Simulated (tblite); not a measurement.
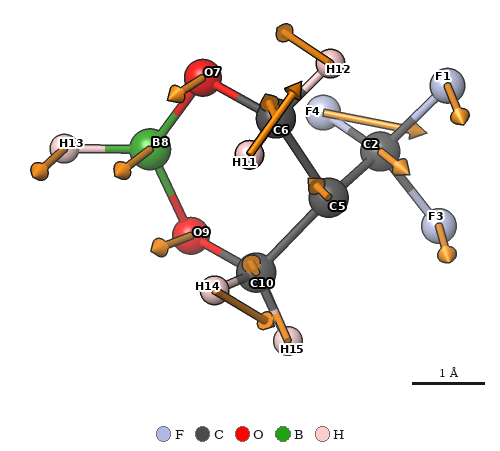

A relaxation of C4H5BF3O2 (multiplicity 2). The starting structure is drawn; orange arrows show the displacements, at their true length. The two geometries are superimposed by the best rigid fit.

Style: ball-and-stick. Shown at a tilt.

These are results of tblite 0.8.0, GFN2-xTB geometry optimisation, gas phase, not measurements. 

**Describe the change and its energy.**

The atom that moves furthest after the best rigid fit is H15 (1.80 Å). Largest moves by element: H 1.80 Å, F 1.50 Å, B 1.09 Å, O 0.99 Å, C 0.69 Å. Some distances before and after: B8–O9 1.456 → 1.350 Å, O7–B8 1.452 → 1.350 Å, C2–F3 1.420 → 1.344 Å, C5–C6 1.537 → 1.483 Å. Among the angles between lasting bonds that change: B8–O9–C10 106.7° → 121.9°, C6–C5–C10 108.3° → 122.1°, C2–C5–C6 108.1° → 118.7°. The energy falls by 196.8 kJ/mol in 104 geometry steps.

Timing: the GFN2-xTB geometry optimisation behind this (15 atoms in its input) took 0.68 s of wall time on one thread of Arm Neoverse V1, with a peak memory of 0.18 GiB. The host was shared with other jobs, which can slow a run.
